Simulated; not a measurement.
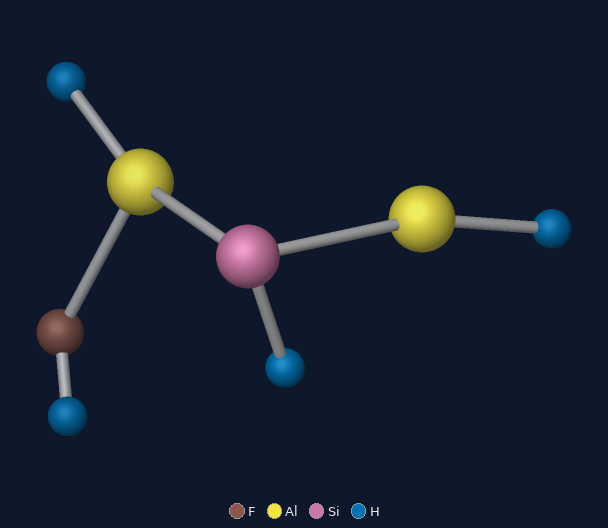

State: charge +1, singlet. Computed geometry: PBE0-D4/def2-TZVP optimisation. No frequency run is at hand to confirm it as a minimum. Method: RKS PBE0-D4/def2-TZVP.

Computed properties:

The species is Al₂FH₄Si⁺.
- dispersion correction: −13.5 kJ/mol

Time and hardware: the PBE0-D4/def2-TZVP run behind this (8 atoms in its input) took 23 s of wall time on 2 threads of Intel Xeon 6975P-C. The host was shared, so the time is rough. The program was a development build.
